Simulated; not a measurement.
# Zone-centre vibrations of NaF

NaF in the cubic space group F4̄3m, with a = 5.090 Å. The modes were computed with PBEsol by linear response (a plane-wave cutoff of 420 eV and 8 × 8 × 8 k-points), at the computed lattice constants. Each line is drawn with a width of 6 cm⁻¹, chosen for the plot; the lines are those of transverse modes, and the longitudinal ones of polar modes lie higher.

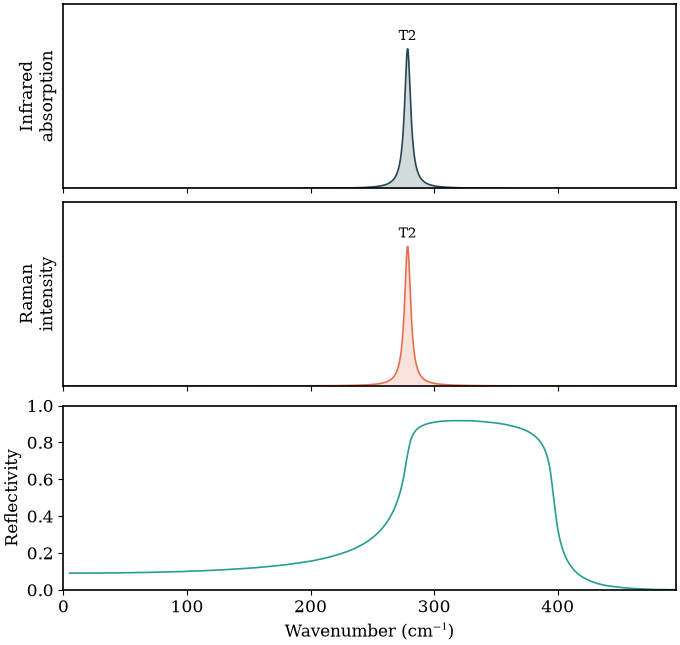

With two atoms in the primitive cell there are 3 optical modes. The two transverse ones lie at 278.5 cm⁻¹; the longitudinal one is lifted by its electric field. The crystal lacks a centre of inversion, which lets a mode appear in both spectra: 279 cm⁻¹. The vibrations raise the dielectric constant from 1.71 (electrons alone) to 3.46. By the Lyddane–Sachs–Teller relation the longitudinal partner of the single infrared mode then lies at 396 cm⁻¹. More than 80 % of the light is reflected from about 280 to 385 cm⁻¹: the reststrahlen band. The reflectivity treats each mode as an oscillator whose damping is assumed to be 2 % of its frequency.

The structure was drawn up for calculations; no measured crystal of this kind stands behind it.

Measured cost: 26 s on 4 threads of Intel Xeon Platinum 8488C (Sapphire Rapids), shared host (DFPT phonons and Raman tensors, PBEsol, NaF, 2 atoms, k-mesh 8×8×8, cutoff 420 eV).
